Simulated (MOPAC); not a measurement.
# C2H10BN3 (SMILES CB(N)C(N)N): PM6-DH2 (COSMO acetonitrile)

What is the vertical ionisation energy of C2H10BN3 at PM6-DH2 (COSMO acetonitrile)? 

The calculation is run with MOPAC 23.2.5.

6 further runs of the same task are left out: 2 that didn't finish, 4 set aside as unsound or not needed.

## 1. The structure to begin with

C2H10BN3 has 16 atoms, charge 0, and is taken as a singlet. As SMILES, `CB(N)C(N)N`. The shape comes from a force field and isn't a relaxed structure. This is one conformer, not always the lowest.

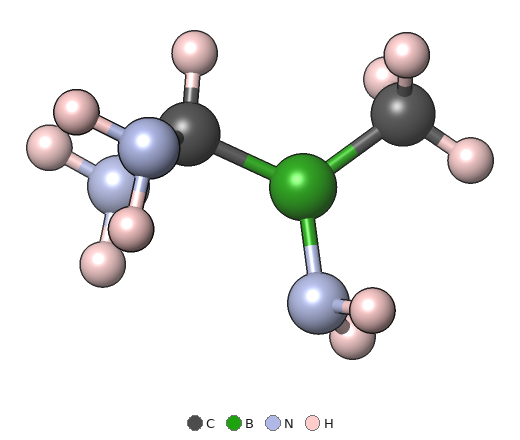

Viewed from a chosen angle; carbon dark grey, boron green, nitrogen light blue, hydrogen pink.

## 2. Energy and one-electron properties at PM6-DH2 (COSMO acetonitrile)

The input, mol.xyz:

```xyz
16
PM6-DH2 properties
C      0.112500    -1.929100    -0.937200
B     -0.158500    -0.665800     0.047800
N     -0.841200    -0.889800     1.391800
C      0.385600     0.819600    -0.375200
N      1.331600     1.292600     0.542600
N     -0.843300     1.724900    -0.418700
H     -0.454100    -1.688200    -1.891900
H     -0.278800    -2.804500    -0.500500
H      1.150700    -1.980000    -1.121400
H     -0.231300    -1.600600     1.935000
H     -1.756300    -1.316600     1.251900
H      0.776900     0.755500    -1.371900
H      0.846900     1.503800     1.480400
H      1.659200     2.229700     0.224700
H     -0.527100     2.619100    -0.783500
H     -1.195800     1.906700     0.570400
```

The input, run.mop:

```
PM6-DH2 EPS=35.7 1SCF ENPART BONDS AUX(PRECISION=6) THREADS=1
PM6-DH2 properties

C   0.11250 1 -1.92910 1 -0.93720 1
B  -0.15850 1 -0.66580 1  0.04780 1
N  -0.84120 1 -0.88980 1  1.39180 1
C   0.38560 1  0.81960 1 -0.37520 1
N   1.33160 1  1.29260 1  0.54260 1
N  -0.84330 1  1.72490 1 -0.41870 1
H  -0.45410 1 -1.68820 1 -1.89190 1
H  -0.27880 1 -2.80450 1 -0.50050 1
H   1.15070 1 -1.98000 1 -1.12140 1
H  -0.23130 1 -1.60060 1  1.93500 1
H  -1.75630 1 -1.31660 1  1.25190 1
H   0.77690 1  0.75550 1 -1.37190 1
H   0.84690 1  1.50380 1  1.48040 1
H   1.65920 1  2.22970 1  0.22470 1
H  -0.52710 1  2.61910 1 -0.78350 1
H  -1.19580 1  1.90670 1  0.57040 1
```

Launch:

```sh
$ obabel mol.xyz -omop -xk "PM6-DH2 EPS=35.7 1SCF ENPART BONDS AUX(PRECISION=6) THREADS=1" -O run.mop
$ mopac run.mop
```

run.out:

```text
MOPAC v23.2.5
PM6-DH2 CALCULATION RESULTS
[...]
           Empirical Formula: C2 H10 N3 B  =    16 atoms
      MOLECULAR POINT GROUP   :   C1
[...]
     SCF FIELD WAS ACHIEVED
[...]
          FINAL HEAT OF FORMATION =        -16.98093 KCAL/MOL =     -71.04820 KJ/MOL
          VAN DER WAALS AREA      =        139.91 SQUARE ANGSTROMS
          DIELECTRIC ENERGY       =         -0.64889 EV
          COSMO AREA              =        139.91 SQUARE ANGSTROMS
          COSMO VOLUME            =        131.22 CUBIC ANGSTROMS
          IONIZATION POTENTIAL    =          9.354013 EV
          HOMO LUMO ENERGIES (EV) =         -9.354  0.435
          NO. OF FILLED LEVELS    =         18
          MOLECULAR WEIGHT        =         86.9311         POINT GROUP:  C1
[...]
                             CARTESIAN COORDINATES
   1    C        0.112500000    -1.929100000    -0.937200000
   2    B       -0.158500000    -0.665800000     0.047800000
   3    N       -0.841200000    -0.889800000     1.391800000
   4    C        0.385600000     0.819600000    -0.375200000
   5    N        1.331600000     1.292600000     0.542600000
   6    N       -0.843300000     1.724900000    -0.418700000
   7    H       -0.454100000    -1.688200000    -1.891900000
   8    H       -0.278800000    -2.804500000    -0.500500000
   9    H        1.150700000    -1.980000000    -1.121400000
  10    H       -0.231300000    -1.600600000     1.935000000
  11    H       -1.756300000    -1.316600000     1.251900000
  12    H        0.776900000     0.755500000    -1.371900000
  13    H        0.846900000     1.503800000     1.480400000
[...]
              NET ATOMIC CHARGES AND DIPOLE CONTRIBUTIONS
  ATOM NO.   TYPE          CHARGE      No. of ELECS.   s-Pop       p-Pop
    1          C          -0.655479        4.6555     1.10139     3.55409
    2          B           0.446339        2.5537     1.04682     1.50684
    3          N          -0.680775        5.6808     1.63218     4.04860
    4          C           0.011771        3.9882     1.10110     2.88713
    5          N          -0.585677        5.5857     1.62019     3.96549
    6          N          -0.646250        5.6463     1.64598     4.00027
    7          H           0.184833        0.8152     0.81517
    8          H           0.160000        0.8400     0.84000
    9          H           0.171651        0.8283     0.82835
   10          H           0.262183        0.7378     0.73782
   11          H           0.246037        0.7540     0.75396
   12          H           0.135704        0.8643     0.86430
[...]
 DIPOLE           X         Y         Z       TOTAL
 POINT-CHG.     0.294    -0.405     0.119     0.514
 HYBRID        -0.187     0.543     0.238     0.621
 SUM            0.108     0.138     0.357     0.398
[...]
 * JOB ENDED NORMALLY *
[...]
```

Wall time 0.04 s (1 thread of Arm Neoverse N1, shared host).

Atomic charges (e):

```
atom  program's own
  C1         -0.655
  B2         +0.446
  N3         -0.681
  C4         +0.012
  N5         -0.586
  N6         -0.646
  H7         +0.185
  H8         +0.160
  H9         +0.172
 H10         +0.262
 H11         +0.246
 H12         +0.136
 H13         +0.248
 H14         +0.231
 H15         +0.226
 H16         +0.245
```

## 3. The doublet cation

Edit mol.xyz of step 2 so:

```diff
@@ -1,3 +1,3 @@
 16
-PM6-DH2 properties
+C2H10BN3, PM6-DH2
 C      0.112500    -1.929100    -0.937200
```

The input, calc.mop:

```
PM6-DH2 1SCF EPS=35.7 ENPART BONDS CHARGE=1 AUX(PRECISION=6) THREADS=1
C2H10BN3, PM6-DH2

C   0.11250 1 -1.92910 1 -0.93720 1
B  -0.15850 1 -0.66580 1  0.04780 1
N  -0.84120 1 -0.88980 1  1.39180 1
C   0.38560 1  0.81960 1 -0.37520 1
N   1.33160 1  1.29260 1  0.54260 1
N  -0.84330 1  1.72490 1 -0.41870 1
H  -0.45410 1 -1.68820 1 -1.89190 1
H  -0.27880 1 -2.80450 1 -0.50050 1
H   1.15070 1 -1.98000 1 -1.12140 1
H  -0.23130 1 -1.60060 1  1.93500 1
H  -1.75630 1 -1.31660 1  1.25190 1
H   0.77690 1  0.75550 1 -1.37190 1
H   0.84690 1  1.50380 1  1.48040 1
H   1.65920 1  2.22970 1  0.22470 1
H  -0.52710 1  2.61910 1 -0.78350 1
H  -1.19580 1  1.90670 1  0.57040 1
```

Launch:

```sh
$ obabel mol.xyz -omop -xk "PM6-DH2 1SCF EPS=35.7 ENPART BONDS CHARGE=1 AUX(PRECISION=6) THREADS=1" -O calc.mop
$ mopac calc.mop
```

calc.out, shortened:

```text
MOPAC v23.2.5
PM6-DH2 CALCULATION RESULTS
[...]
           Empirical Formula: C2 H10 N3 B  =    16 atoms
      MOLECULAR POINT GROUP   :   C1
[...]
     SCF FIELD WAS ACHIEVED
[...]
          FINAL HEAT OF FORMATION =        128.91482 KCAL/MOL =     539.37962 KJ/MOL
          VAN DER WAALS AREA      =        139.91 SQUARE ANGSTROMS
          DIELECTRIC ENERGY       =         -3.26429 EV
          COSMO AREA              =        139.91 SQUARE ANGSTROMS
          COSMO VOLUME            =        131.22 CUBIC ANGSTROMS
          IONIZATION POTENTIAL    =          9.843997 EV
          ALPHA SOMO LUMO (EV)    =         -9.845 -0.583
          BETA  SOMO LUMO (EV)    =         -9.844 -3.118
          NO. OF ALPHA ELECTRONS  =         18
          NO. OF BETA  ELECTRONS  =         17
          MOLECULAR WEIGHT        =         86.9311         POINT GROUP:  C1
[...]
                             CARTESIAN COORDINATES
   1    C        0.112500000    -1.929100000    -0.937200000
   2    B       -0.158500000    -0.665800000     0.047800000
[...]
              NET ATOMIC CHARGES AND DIPOLE CONTRIBUTIONS
  ATOM NO.   TYPE          CHARGE      No. of ELECS.   s-Pop       p-Pop
    1          C          -0.592704        4.5927     1.10714     3.48557
    2          B           0.496762        2.5032     1.05162     1.45162
    3          N          -0.041848        5.0418     1.52376     3.51809
    4          C          -0.028466        4.0285     1.10654     2.92193
    5          N          -0.576819        5.5768     1.61990     3.95692
    6          N          -0.634438        5.6344     1.64595     3.98849
    7          H           0.217856        0.7821     0.78214
    8          H           0.178363        0.8216     0.82164
    9          H           0.198979        0.8010     0.80102
   10          H           0.329387        0.6706     0.67061
   11          H           0.301641        0.6984     0.69836
   12          H           0.164843        0.8352     0.83516
[...]
 DIPOLE           X         Y         Z       TOTAL
 POINT-CHG.    -2.613    -5.504     4.134     7.362
 HYBRID        -0.420     1.330     1.023     1.730
 SUM           -3.033    -4.173     5.157     7.295
[...]
                    (S**2)  =    0.763393
[...]
 * JOB ENDED NORMALLY *
[...]
```

Run time: 0.06 s. Hardware: 1 thread of Arm Neoverse N1, shared host.

Atomic charges (e):

```
atom  program's own
  C1         -0.593
  B2         +0.497
  N3         -0.042
  C4         -0.028
  N5         -0.577
  N6         -0.634
  H7         +0.218
  H8         +0.178
  H9         +0.199
 H10         +0.329
 H11         +0.302
 H12         +0.165
 H13         +0.250
 H14         +0.248
 H15         +0.241
 H16         +0.248
```

## 4. Summary of results

At PM6-DH2 (COSMO acetonitrile):

| quantity | value |
| --- | --- |
| singlet C2H10BN3: dipole moment | 0.40 D |
| singlet C2H10BN3: HOMO energy | -9.35 eV |
| singlet C2H10BN3: LUMO energy | 0.43 eV |
| singlet C2H10BN3: HOMO–LUMO gap | 9.79 eV |
| singlet C2H10BN3: heat of formation | -17.0 kcal/mol |
| doublet cation: HOMO energy (over α and β) | -9.84 eV |
| doublet cation: LUMO energy (over α and β) | -3.12 eV |
| doublet cation: heat of formation | 128.9 kcal/mol |
| doublet cation: ⟨S²⟩ | 0.763 |
| vertical ionisation energy (to the doublet cation) | 6.327 eV |

Removing an electron at fixed nuclei costs 6.33 eV (610 kJ/mol). The continuum is in equilibrium with both charges, so this lies below a true vertical value in solution, where the slow polarisation stays frozen.
